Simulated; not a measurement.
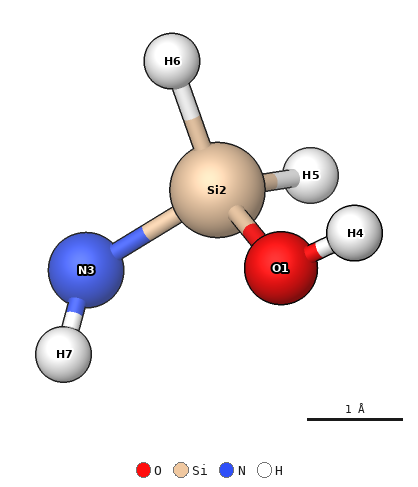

Fig. 1: The structure as given in the input (ball-and-stick view, seen at a tilt; atoms are numbered from 1 in the order of the input). Bond lengths as drawn: H–N 1.03 Å, H–O 0.96 Å, H–Si 1.49 Å, N–Si 1.75 Å and O–Si 1.67 Å.

Single-point calculation of SiNH4O

- system: SiNH4O, multiplicity 2
- method: B3LYP/def2-SVP, UKS

The geometry was optimised with B3LYP/def2-SVP.

Input
```yaml
crystal:
  periodic: [false, false, false]
  atoms:
    - {symbol: O, position_ang: [-1.679096, -0.791381, -1.245640]}
    - {symbol: Si, position_ang: [-0.536614, 0.392874, -0.963047]}
    - {symbol: N, position_ang: [0.921054, -0.270920, -0.262624]}
    - {symbol: H, position_ang: [-2.528658, -0.543047, -1.628709]}
    - {symbol: H, position_ang: [-1.040915, 1.422675, -0.004143]}
    - {symbol: H, position_ang: [-0.130588, 1.075271, -2.229347]}
    - {symbol: H, position_ang: [0.910717, -1.288272, -0.103791]}
basis:
  gaussian:
    orbitals: def2-SVP
magnetization:
  spin_polarized: true
  initial_magnetization: 1
total_charge: 0
hamiltonian:
  xc: {name: B3LYP}
```

Hardware: 1 thread of Arm Neoverse V1, 24 GiB of memory available, shared host.

Command:
```bash
dft run in.yaml --threads 1 --pin off --max-ram 3480MiB --events-out events.jsonl --progress --plain --runs-dir runs
```

Log
```
Functional definition: B3LYP
  name "B3LYP"
  parameter a0 = 0.2
  parameter ax = 0.72
  parameter ac = 0.81
  exchange = (1 - a0 - ax)*slater_x + ax*b88_x + a0*exact_x
  correlation = (1 - ac)*vwn_rpa_c + ac*lyp_c
644 factors; integrals over basis functions are off by at most 1.1e-3 eV
mean field evaluation 1: about -11466.0934 eV, gradient 4.6e1 eV
mean field evaluation 2: about -11449.8436 eV, gradient 7.5e1 eV
mean field evaluation 4: about -11474.4212 eV, gradient 3.1e0 eV
mean field evaluation 8: about -11474.5224 eV, gradient 2.2e-1 eV
mean field evaluation 16: about -11474.5229 eV, gradient 1.7e-4 eV
mean field -11474.52286257 eV, -421.6809374884 hartree, gradient 6.8e-5 eV, S^2 0.753348; 2 other end points of the search recorded, 0 dependent functions left out
reference -11474.52307799 eV, -421.6809454050 hartree; 17, 16 occupied and 49, 50 virtual orbitals, 644 factors
Total energy: -11474.52307799 eV, -421.6809454050 hartree
```

Key numbers

```tsv
quantity	value
outcome	converged
total energy	−421.680945 hartree
basis functions	66
⟨S²⟩	0.753
SCF solution under orbital rotations	stable
wall time	2.9 s
peak memory	0.14 GiB
```
